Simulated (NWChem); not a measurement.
Excited-state calculation, with input and output: ZnHSF

System: ZnHSF, SMILES [F][Zn][SH].
Method: TDA (PBE0)/pcseg-0, RKS (NWChem 7.3.0).

The geometry comes from this level: PBE0-D4/def2-TZVP.

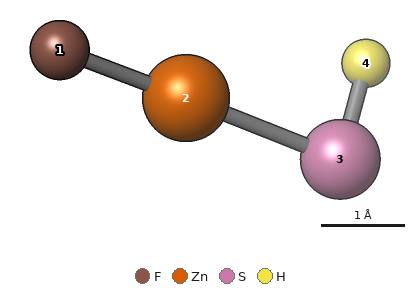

**Figure 1.** The structure (ball-and-stick view, seen at a tilt; atoms are numbered from 1 in the order of the input). Sticks mark near contacts. Bond lengths as drawn: F–Zn 1.75 Å, H–S 1.35 Å and S–Zn 2.14 Å.

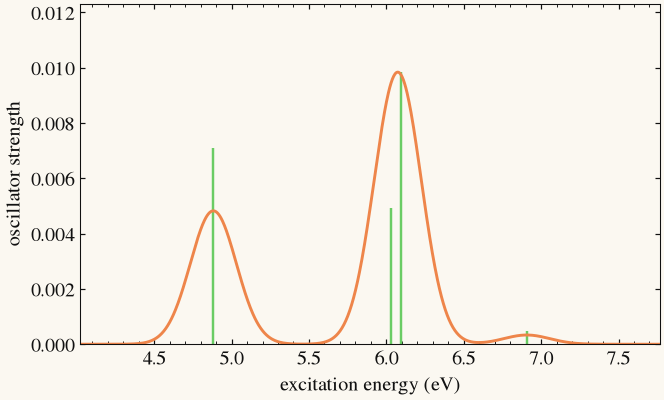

**Figure 2.** Computed excitations as sticks (degenerate states added up, dark ones marked on the axis), with a Gaussian envelope of 0.35 eV full width at half maximum, scaled to the tallest. Of the 4 states the lowest lies at 4.88 eV (f = 0.007); the strongest line is at 6.09 eV, or 203 nm (f = 0.010).

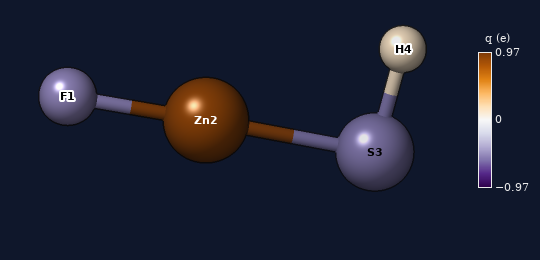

**Figure 3.** Mulliken charges, as the colour of each atom (ball-and-stick view, seen at a tilt; atoms are numbered from 1 in the order of the input). By element: F −0.53, Zn +0.92, S −0.54 and H +0.15 e.

The input that produced these results follows, with the program's output.

## The input
```
start input
memory total 2200 mb
geometry units atomic noautosym nocenter noautoz
F     -0.75267792     0.49510824     4.47241482
Zn    -0.59148428     0.27703385     1.18145677
S     -0.45353427     0.03344815    -2.85537617
H      1.90276523    -0.91972970    -2.83685686
end
basis "ao basis" spherical bse
* library pcseg-0
end
dft
xc pbe0
grid fine
convergence energy 1e-08
maxiter 100
mulliken
print low
end
tddft
cis
nroots 4
notriplet
end
task tddft energy
```

Launch command:
```bash
nwchem input.nw > input.out
```

## Log
```
Northwest Computational Chemistry Package (NWChem) 7.3.0
             --------------------------------------------------------

           Job information
           ---------------

    nwchem branch   = 7.3.0
    use scalapack   = T
    input           = input.nw
    prefix          = input.
    data base       = ./input.db
    status          = startup
    nproc           =        1

           Memory information
           ------------------

    heap     =     72089598 doubles =      550.0 Mbytes
    stack    =     72089595 doubles =      550.0 Mbytes
    global   =    144179200 doubles =     1100.0 Mbytes (distinct from heap & stack)
    total    =    288358393 doubles =     2200.0 Mbytes
    verify   = yes
    hardfail = no

           Directory information
           ---------------------

  0 permanent = .
  0 scratch   = .

                                NWChem Input Module
                                -------------------

                             Geometry "geometry" -> ""
                             -------------------------

 Output coordinates in a.u. (scale by  1.000000000 to convert to a.u.)

  No.       Tag          Charge          X              Y              Z
 ---- ---------------- ---------- -------------- -------------- --------------
    1 F                    9.0000    -0.75267792     0.49510824     4.47241482
    2 Zn                  30.0000    -0.59148428     0.27703385     1.18145677
    3 S                   16.0000    -0.45353427     0.03344815    -2.85537617
    4 H                    1.0000     1.90276523    -0.91972970    -2.83685686

      Atomic Mass
      -----------

      F                 18.998400
      Zn                63.929100
      S                 31.972070
      H                  1.007825

 Effective nuclear repulsion energy (a.u.)     233.5647258287

            Nuclear Dipole moment (a.u.)
            ----------------------------
        X                 Y               Z
 ---------------- ---------------- ----------------
   -29.8724127700    12.3824303600    27.1725609000

            XYZ format geometry
            -------------------
     4
 geometry
 F                    -0.39830003     0.26200002     2.36670017
 Zn                   -0.31300002     0.14660001     0.62520004
 S                    -0.24000002     0.01770000    -1.51100011
 H                     1.00690007    -0.48670003    -1.50120011

 ==============================================================================
                                internuclear distances
 ------------------------------------------------------------------------------
       center one      |      center two      | atomic units |       a.u.
 ------------------------------------------------------------------------------
    2 Zn               |   1 F                |     3.30211  |     3.30211
    3 S                |   2 Zn               |     4.04653  |     4.04653
    4 H                |   3 S                |     2.54186  |     2.54186
 ------------------------------------------------------------------------------
                         number of included internuclear distances:          3
 ==============================================================================

 ==============================================================================
                                 internuclear angles
 ------------------------------------------------------------------------------
        center 1       |       center 2       |       center 3       |  degrees
 ------------------------------------------------------------------------------
    1 F                |   2 Zn               |   3 S                |   179.09
    2 Zn               |   3 S                |   4 H                |    92.69
 ------------------------------------------------------------------------------
                            number of included internuclear angles:          2
 ==============================================================================

 Summary of "ao basis" -> "" (spherical)
 ------------------------------------------------------------------------------
       Tag                 Description            Shells   Functions and Types
 ---------------- ------------------------------  ------  ---------------------
 *                          pcseg-0                   on all atoms

                                 NWChem DFT Module
                                 -----------------

                      Basis "ao basis" -> "ao basis" (spherical)
                      -----
  [basis functions not shown]

 Summary of "ao basis" -> "ao basis" (spherical)
 ------------------------------------------------------------------------------
       Tag                 Description            Shells   Functions and Types
 ---------------- ------------------------------  ------  ---------------------
 F                          pcseg-0                  5        9   3s2p
 Zn                         pcseg-0                 10       24   5s3p2d
 S                          pcseg-0                  7       13   4s3p
 H                          pcseg-0                  2        2   2s

  Caching 1-el integrals
   Time after variat. SCF:      0.2

     ---------------------------------------------
      Total Density - Mulliken Population Analysis
     ---------------------------------------------

    Atom       Charge   Shell Charges
 -----------   ------   -------------------------------------------------------
    1 F    9     9.81   1.99  1.06  0.92  2.62  3.22
    2 Zn  30    28.77   2.00  2.00  2.00  0.46  0.19  5.99  5.55  0.60  7.16  2.81
    3 S   16    16.71   2.00  2.01  1.05  0.81  5.88  1.60  3.35
    4 H    1     0.72   0.44  0.27
   Time prior to 1st pass:      0.2

           Memory utilization after 1st SCF pass:
           Heap Space remaining (MW):       36.82            36822982
          Stack Space remaining (MW):       72.09            72089180

   convergence    iter        energy       DeltaE   RMS-Dens  Diis-err    time
 ---------------- ----- ----------------- --------- --------- ---------  ------
 d= 0,ls=0.0,diis     1  -2272.7990717164 -2.51D+03  3.61D-02  7.02D-01     0.6
 d= 0,ls=0.0,diis     2  -2272.7395955992  5.95D-02  1.84D-02  1.78D+00     0.9
 d= 0,ls=0.0,diis     3  -2272.8891880450 -1.50D-01  2.75D-03  1.80D-02     1.2
 d= 0,ls=0.0,diis     4  -2272.8903750737 -1.19D-03  9.37D-04  6.14D-03     1.5
 d= 0,ls=0.0,diis     5  -2272.8908101358 -4.35D-04  2.96D-04  3.51D-04     1.8
  Resetting Diis
 d= 0,ls=0.0,diis     6  -2272.8908290122 -1.89D-05  1.14D-04  2.47D-05     2.2
 d= 0,ls=0.0,diis     7  -2272.8908326050 -3.59D-06  2.06D-05  9.07D-07     2.5
 d= 0,ls=0.0,diis     8  -2272.8908325945  1.04D-08  9.34D-06  1.54D-06     2.9
 d= 0,ls=0.0,diis     9  -2272.8908326752 -8.07D-08  2.24D-06  2.29D-08     3.2
 d= 0,ls=0.0,diis    10  -2272.8908326765 -1.28D-09  7.34D-07  3.42D-09     3.7

         Total DFT energy =    -2272.890832676509
      One electron energy =    -3630.766559708598
           Coulomb energy =     1231.413068542222
    Exchange-Corr. energy =     -107.102067338821
 Nuclear repulsion energy =      233.564725828688

 Numeric. integr. density =       56.000000423803

     Total iterative time =      3.5s

     ---------------------------------------------
      Total Density - Mulliken Population Analysis
     ---------------------------------------------

    Atom       Charge   Shell Charges
 -----------   ------   -------------------------------------------------------
    1 F    9     9.53   1.99  1.01  0.98  2.42  3.15
    2 Zn  30    29.08   2.00  2.00  2.00  0.76  0.03  5.99  5.55  0.81  7.13  2.80
    3 S   16    16.54   2.00  2.00  1.09  0.85  5.87  1.60  3.13
    4 H    1     0.85   0.57  0.28

     -------------------------------------------
      Total Density - Lowdin Population Analysis
     -------------------------------------------

    Atom       Charge   Shell Charges
 -----------   ------   -------------------------------------------------------
    1 F    9     9.48   1.97  0.99  0.96  2.44  3.13
    2 Zn  30    29.21   2.00  2.00  1.93  0.66  0.24  5.98  5.49  0.97  7.00  2.95
    3 S   16    16.38   2.00  1.95  0.98  0.84  5.74  1.77  3.10
    4 H    1     0.94   0.53  0.40
                                NWChem TDDFT Module
                                -------------------

            General Information
            -------------------
           No. of orbitals :      96
            Alpha orbitals :      48
             Beta orbitals :      48
        Alpha frozen cores :       0
         Beta frozen cores :       0
     Alpha frozen virtuals :       0
      Beta frozen virtuals :       0
         Spin multiplicity :       1
    Number of AO functions :      48
        Use of symmetry is : off
      Symmetry adaption is : off
         Schwarz screening :  0.10D-08

              XC Information
              --------------
                  PBE0 Method XC Functional
              Hartree-Fock (Exact) Exchange   0.25
   PerdewBurkeErnzerhof Exchange Functional   0.75
     Perdew 1991 LDA Correlation Functional   1.00 local
    PerdewBurkeErnz. Correlation Functional   1.00 non-local

             TDDFT Information
             -----------------
          Calculation type : Tamm-Dancoff TDDFT
         Wavefunction type : Restricted singlets
          No. of electrons :      56
           Alpha electrons :      28
            Beta electrons :      28
              No. of roots :       4
          Max subspacesize :    4800
            Max iterations :     100
               Target root :       1
           Target symmetry : none
      Symmetry restriction : off
                 Algorithm : Optimal
        Davidson threshold :  0.10D-03

            Memory Information
            ------------------
          Available GA space size is         144176896 doubles
          Available MA space size is         110620588 doubles
          Length of a trial vector is          560
          Algorithm : Incore multiple tensor contraction
          Estimated peak GA usage is           8146880 doubles
          Estimated peak MA usage is              8400 doubles

    4 smallest eigenvalue differences (eV)
--------------------------------------------------------
  No. Spin  Occ  Vir  Irrep   E(Occ)    E(Vir)   E(Diff)
--------------------------------------------------------
    1    1   28   29 a        -0.273    -0.042     6.291
    2    1   27   29 a        -0.322    -0.042     7.630
    3    1   26   29 a        -0.330    -0.042     7.837
    4    1   25   29 a        -0.330    -0.042     7.842
--------------------------------------------------------

  Entering Davidson iterations

  Iter   NTrls   NConv    DeltaV     DeltaE      Time
  ----  ------  ------  ---------  ---------  ---------
    1      4       0     0.14E+00   0.10+100        2.9
    2      8       0     0.43E-01   0.23E-01        3.1
    3     12       0     0.95E-02   0.16E-02        2.9
    4     16       1     0.74E-01   0.23E-02        2.9
    5     19       3     0.65E-02   0.70E-02        2.7
    6     20       3     0.89E-03   0.35E-04        1.9
    7     21       4     0.95E-04   0.36E-06        2.1
  ----  ------  ------  ---------  ---------  ---------
  Convergence criterion met

  Ground state a       -2272.890832676509 a.u.

  ----------------------------------------------------------------------------
  Root   1 singlet a              0.179413714 a.u.                4.8821 eV
  ----------------------------------------------------------------------------
     Transition Moments    X  0.09138   Y  0.22571   Z -0.01049
     Transition Moments   XX -0.08957  XY -0.10513  XZ -0.23261
     Transition Moments   YY  0.02711  YZ -0.58786  ZZ  0.05460
     Dipole Oscillator Strength                    0.0071053422
     Electric Quadrupole                           0.0000000128
     Magnetic Dipole                               0.0000000062
     Total Oscillator Strength                     0.0071053612

          sigma_e =   2.1069 Angstrom
          sigma_h =   1.4253 Angstrom
         |d_h->e| =   1.7313 Angstrom
            d_exc =   3.0713 Angstrom
            d_CD1 =   2.4129 Angstrom
            d_CD2 =  -0.0348 Angstrom
            d_CD3 =   4.8026 Angstrom
     Pearson C.C. =   0.0059

     Occ.   25  a   ---  Virt.   29  a        0.06100
     Occ.   28  a   ---  Virt.   29  a       -0.99693
  ----------------------------------------------------------------------------
  Root   2 singlet a              0.221679144 a.u.                6.0322 eV
  ----------------------------------------------------------------------------
     Transition Moments    X  0.14727   Y -0.06369   Z -0.08732
     Transition Moments   XX -0.32175  XY  0.14790  XZ  0.75329
     Transition Moments   YY -0.10868  YZ -0.28637  ZZ  0.33116
     Dipole Oscillator Strength                    0.0049313166
     Electric Quadrupole                           0.0000000454
     Magnetic Dipole                               0.0000002466
     Total Oscillator Strength                     0.0049316085

          sigma_e =   2.0633 Angstrom
          sigma_h =   0.8661 Angstrom
         |d_h->e| =   1.7018 Angstrom
            d_exc =   2.8088 Angstrom
            d_CD1 =   2.8990 Angstrom
            d_CD2 =   0.2371 Angstrom
            d_CD3 =   4.5106 Angstrom
     Pearson C.C. =   0.0038

     Occ.   26  a   ---  Virt.   29  a       -0.88641
     Occ.   26  a   ---  Virt.   30  a        0.06860
     Occ.   27  a   ---  Virt.   29  a        0.45303
  ----------------------------------------------------------------------------
  Root   3 singlet a              0.223938483 a.u.                6.0937 eV
  ----------------------------------------------------------------------------
     Transition Moments    X  0.09626   Y  0.23774   Z -0.01102
     Transition Moments   XX -0.13036  XY -0.12688  XZ  0.20992
     Transition Moments   YY  0.16860  YZ  0.49607  ZZ -0.04652
     Dipole Oscillator Strength                    0.0098391729
     Electric Quadrupole                           0.0000000197
     Magnetic Dipole                               0.0000002207
     Total Oscillator Strength                     0.0098394133

          sigma_e =   2.0674 Angstrom
          sigma_h =   1.0873 Angstrom
         |d_h->e| =   1.5952 Angstrom
            d_exc =   2.8147 Angstrom
            d_CD1 =   2.5753 Angstrom
            d_CD2 =   0.0178 Angstrom
            d_CD3 =   4.4098 Angstrom
     Pearson C.C. =   0.0175

     Occ.   25  a   ---  Virt.   29  a       -0.99307
     Occ.   25  a   ---  Virt.   30  a        0.06966
     Occ.   28  a   ---  Virt.   29  a       -0.06253
  ----------------------------------------------------------------------------
  Root   4 singlet a              0.253833979 a.u.                6.9072 eV
  ----------------------------------------------------------------------------
     Transition Moments    X  0.02020   Y  0.04992   Z -0.00234
     Transition Moments   XX  0.16521  XY  0.16774  XZ -0.06347
     Transition Moments   YY -0.17940  YZ -0.12927  ZZ  0.01238
     Dipole Oscillator Strength                    0.0004916456
     Electric Quadrupole                           0.0000000069
     Magnetic Dipole                               0.0000005347
     Total Oscillator Strength                     0.0004921872

          sigma_e =   1.6498 Angstrom
          sigma_h =   1.2771 Angstrom
         |d_h->e| =   0.9768 Angstrom
            d_exc =   2.3019 Angstrom
            d_CD1 =   1.3494 Angstrom
            d_CD2 =  -0.4867 Angstrom
            d_CD3 =   3.2786 Angstrom
     Pearson C.C. =   0.0020

     Occ.   25  a   ---  Virt.   30  a        0.05038
     Occ.   28  a   ---  Virt.   30  a        0.99749

              Target root =      1
          Target symmetry = none
      Ground state energy =  -2272.890832676509
        Excitation energy =      0.179413713973

  stored tddft:energy   -2272.7114189625363

 Task  times  cpu:       22.2s     wall:       22.2s
 Total times  cpu:       22.2s     wall:       22.2s
```

## Results in brief

- outcome: converged
- total energy: −2272.890833 hartree
- lowest excitation: 4.88 eV
- hardware: 1 thread of Intel Xeon (Sapphire Rapids), 16 GiB of memory available, shared host
- wall time: 24 s
- peak memory: 0.1 GiB
